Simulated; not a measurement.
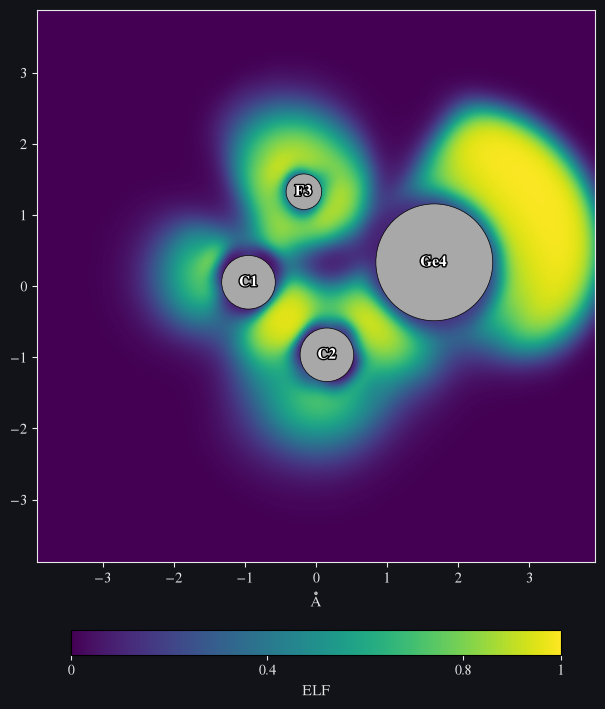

Figure 1: C$_{2}$H$_{4}$FGe (charge +1). ELF on the plane of atoms C1, F3 and Ge4. Grey discs cover the atomic cores.

Geometry: PBE0-D3(BJ)/def2-SVP.

Level of theory: isolated molecule in a Gaussian basis; Kohn-Sham density functional theory, functional PBE0.

Input file:

```
crystal:
  periodic: [false, false, false]
  atoms:
    - {symbol: C, position_ang: [-1.502176, 0.861882, -0.620368]}
    - {symbol: C, position_ang: [-0.037711, 0.857326, -0.288045]}
    - {symbol: F, position_ang: [-1.635031, 2.160937, -1.341333]}
    - {symbol: Ge, position_ang: [0.387960, 2.613432, -1.126619]}
    - {symbol: H, position_ang: [-2.198616, 0.946126, 0.222449]}
    - {symbol: H, position_ang: [-1.845734, 0.112913, -1.343887]}
    - {symbol: H, position_ang: [0.189885, 0.854944, 0.792744]}
    - {symbol: H, position_ang: [0.537189, 0.034455, -0.748774]}
basis:
  gaussian:
    orbitals: def2-TZVPD
total_charge: 1
output: {forces: true, orbitals: {seedname: orbitals}}
hamiltonian:
  xc: pbe0
```

Launched as:

```sh
dft run input.yaml --threads 2 --pin off --max-ram 4350MiB --events-out events.jsonl --progress --plain --runs-dir runs
```

### What do the fields say about this system?

Atoms in the plane: C, F and Ge.
C–F (1.49 Å): the ELF peaks at about 0.85 between the atoms, as expected for a shared but strongly polarised pair.
C–C (1.50 Å): the ELF peaks at about 0.95 between the atoms (a covalent bond).
C–Ge (1.99 Å): the ELF peaks at about 0.90 in the valence shell of C, 0.7 Å from its nucleus, and is about 0.75 at the midpoint.
Ge–F (2.08 Å): the ELF is about 0.20 at the midpoint.
The ELF also peaks beside F3, away from the bonds: lone-pair regions.

Timing: the run behind this (8 atoms in its input) took 6.6 s of wall time on 2 threads of Arm Neoverse V1. The host was shared, and the program was a development build.
